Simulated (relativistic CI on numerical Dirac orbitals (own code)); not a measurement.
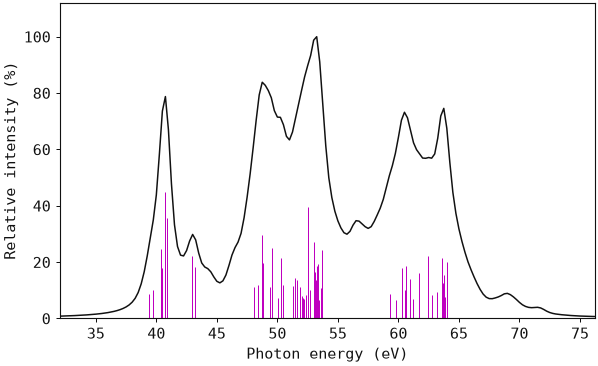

Computed core-level spectrum (absorption) of an ion of charge +4 in a field of D4h symmetry with 10Dq = 61,750, Ds = 240, Dt = −560 cm⁻¹. Sticks are the strongest transitions, on a scale of their own. Multiplet model: relativistic Dirac–Coulomb–Breit theory, one configuration a step, Slater integrals scaled by 0.8, 80 K, Voigt broadening (Lorentzian 1 eV, Gaussian 0.3 eV full widths), computed with a radial Dirac CI code.

> Identify the element and the shell or line.

O₂,₃ X-ray absorption of Re⁴⁺, initial configuration [Xe] 4f¹⁴ 5d³. The main maxima lie at 40.7 eV (79), 43.0 eV (30), 48.8 eV (84), 53.2 eV (100), 56.6 eV (35), 60.5 eV (73), 63.7 eV (75) and 68.9 eV (9), heights in % of the largest; the centroid is at 53.6 eV. The ground state has S = 1.48.

Caveat: free-ion energies, so absolute edge positions are off by a few eV from solids; core and valence shell share one n, so the strongest features autoionise and are far broader and can lie several eV off in experiment.
